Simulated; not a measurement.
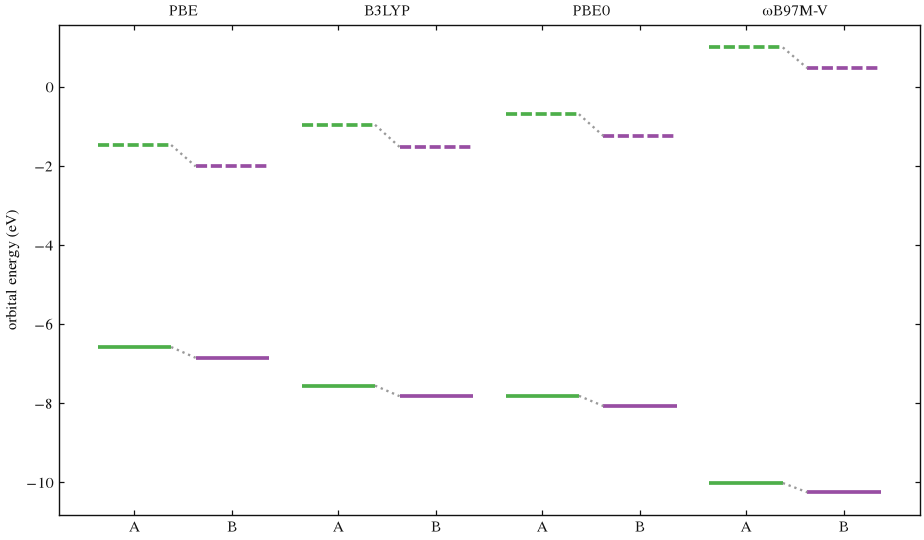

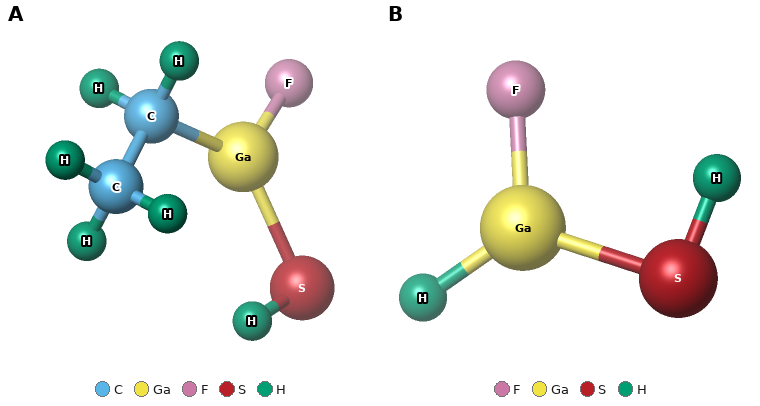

One change: A, C₂H₆FGaS (SMILES C[CH2][Ga]([F])[SH]), becomes B, GaH₂SF (SMILES [F][GaH][SH]). C₂H₅ on Ga is replaced by H. HOMO (solid) and LUMO (dashed) computed in def2-TZVPP at PBE0-D4/def2-TZVP geometries, both minima by their frequencies, gas phase. Empty levels above zero depend strongly on the basis.

### What does the change do to HOMO and LUMO?

PBE: the HOMO falls by 0.27 eV, the LUMO falls by 0.54 eV, and the separation goes from 5.11 to 4.84 eV. B3LYP: the HOMO falls by 0.27 eV, the LUMO falls by 0.56 eV, and the separation goes from 6.59 to 6.30 eV. PBE0: the HOMO falls by 0.26 eV, the LUMO falls by 0.55 eV, and the separation goes from 7.12 to 6.83 eV. ωB97M-V: the HOMO falls by 0.23 eV, the LUMO falls by 0.52 eV, and the separation goes from 11.01 to 10.72 eV.

### Do the functionals agree on the effect?

They agree on the direction for both levels; the HOMO shift lies between −0.27 and −0.23 eV and the LUMO shift between −0.56 and −0.52 eV, while the separations themselves differ by up to 5.9 eV between functionals.

Caveats: one conformer of each flexible molecule.
